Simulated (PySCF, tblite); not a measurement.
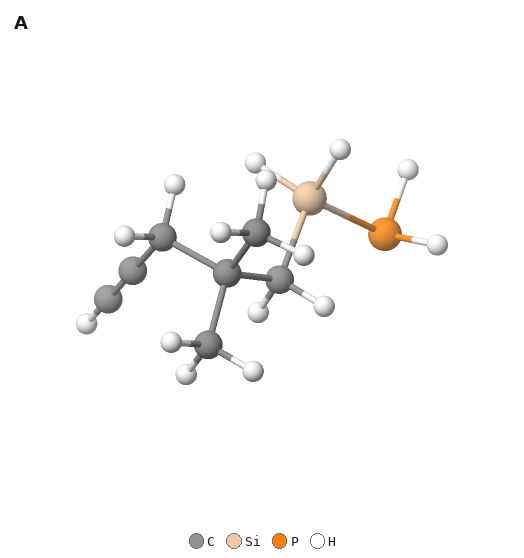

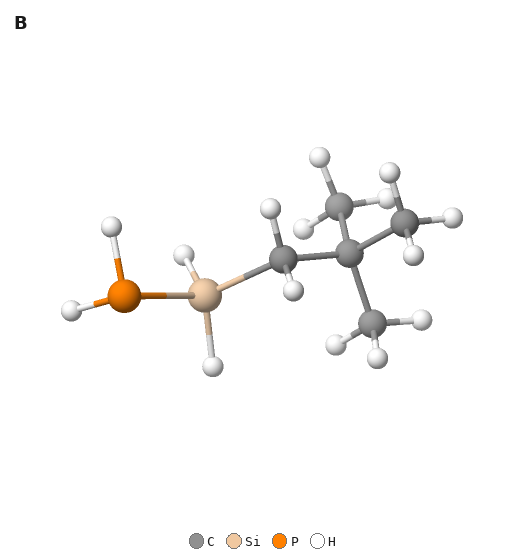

Two related species, optimised with GFN2-xTB; properties computed with PySCF 2.14.0. Both: charge 0, singlet.

> What are A and B?

A is C7H15PSi (C#CCC(C)(C)C[SiH2]P), B is C5H15PSi (CC(C)(C)C[SiH2]P).

Compare them. With PBE0/pcSseg-1: dipole moment (D), HOMO–LUMO gap (eV), HOMO energy (Kohn–Sham orbital) (eV), shielding of Si (ppm), Hirshfeld charge of Si (e), IAO charge of Si (e). With GFN2-xTB: mean Si–C length (Å), mean Si–H length (Å), mean Si–P length (Å).

```tsv
quantity	A	B
dipole moment (D)	1.69	1.38
HOMO–LUMO gap (eV)	7.74	7.85
HOMO energy (Kohn–Sham orbital) (eV)	−7.32	−7.31
shielding of Si (ppm)	406.7	406.4
Hirshfeld charge of Si (e)	0.28	0.28
IAO charge of Si (e)	0.56	0.56
mean Si–C length (Å)	1.904	1.904
mean Si–H length (Å)	1.470	1.470
mean Si–P length (Å)	2.243	2.245
```

Each is one conformer, and GFN2-xTB frequency runs at these geometries show minima.

The geometry is semi-empirical. Around P, Si such bond lengths and angles can be off by a tenth of an ångström or more and by several degrees, and values that hang on the shape move with them.

Wall time of the runs with 22 to 24 atoms in the input: PBE0/pcSseg-1 NMR shielding in PySCF (2 runs), 43 to 69 s each. They ran on one thread of Arm Neoverse V1. Each time covers all that its run computed. The hosts were shared, so the times are rough.
